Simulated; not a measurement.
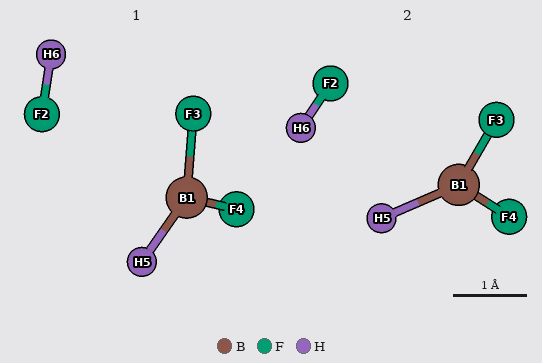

Two geometries of BH2F3, drawn at one scale. One is the start of a relaxation, the other its converged end. A ball-and-stick model, seen from a free direction.

All numbers below come from an electronic-structure code, RHF/def2-SVP. Settings: no spin polarisation; force threshold 0.03 eV/Å; at most 50 steps.

Which geometry has the lower energy?

Structure 1 is the relaxed one. The run was meant to prepare an end point of a later path (reaction) calculation, from a guessed geometry; whether the relaxed structure still is that end point isn't judged here. The energy falls by 4.71 kcal/mol in 18 accepted moves (23 points after the start). Largest force component: 0.42 eV/Å at the start, 0.018 eV/Å at the end. The line search rejected the trial steps at points 2, 9, 12, 14, 22 of the run, counted from 0. The forces were under the threshold at step 21 (counted from 0), but the run went on from there. H6 moves most after the best rigid fit: 1.07 Å. By element the largest moves are H 1.07 Å, F 0.49 Å, B 0.18 Å. Among the contacts that change: B1–F3 1.302 → 1.313 Å, F2–H6 0.909 → 0.904 Å. The run took 19 s on 1 thread of Arm Neoverse V1, with other jobs on the host, peak memory 0.1 GiB.

Limits of the set-up: Hartree-Fock leaves out electron correlation.
